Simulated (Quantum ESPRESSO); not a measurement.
# GeH: electron bands

A single layer of GeH with a hexagonal cell, 3.8 Å from its lowest to its highest nuclei, a = 4.071 Å in the plane. The plot shows bands calculated in Quantum ESPRESSO with the PBE functional (a plane-wave cutoff of 1578 eV). Dots are the computed points. Zero is the top of the valence band.

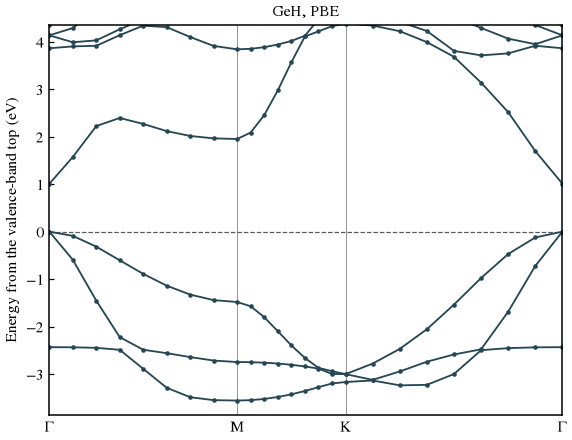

Both band edges lie at Γ on this path. The gap is 1.01 eV and direct on this path, to within 0.01 eV. The uppermost set of filled bands, three in number, spans 3.6 eV on these lines. Gaps from PBE tend to fall short of measured ones, often by a third or more. Spin–orbit coupling isn't included.

Measured cost of this study's runs, whether or not they are used above (Quantum ESPRESSO's pw.x, PBE, GeH, 4 atoms, cutoff 116 Ry), all on 4 MPI ranks of Arm Neoverse V2, shared host:

| run | k-mesh | wall time |
| --- | --- | --- |
| SCF | 9×9×1 | 45 s |
| bands at fixed density | – | 23 s |

Each time is that of one step. Some steps read the files of earlier runs, which need not all be listed here.

[This study's Quantum ESPRESSO runs used version 7.5.]
